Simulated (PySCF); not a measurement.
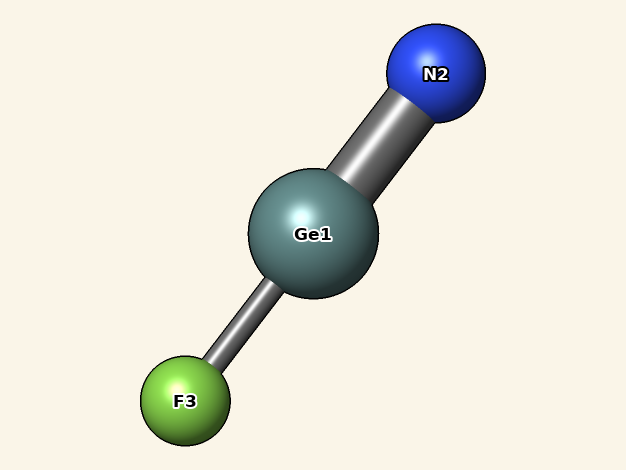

The thickness of each stick grows with its Mayer bond order. The geometry was computed by an optimisation with PBE0/def2-TZVP. Method: PBE0/def2-TZVP (PySCF 2.14.0).

List the Mayer bond orders of Ge1–N2, Ge1–F3.

```
  bond  Mayer order  length (Å)
Ge1–N2         2.86       1.638
Ge1–F3         1.03       1.710
```

The PySCF run behind this (3 atoms in its input) took 27 s of wall time on 2 threads of Arm Neoverse V2. The host was shared with other jobs, which can slow a run.
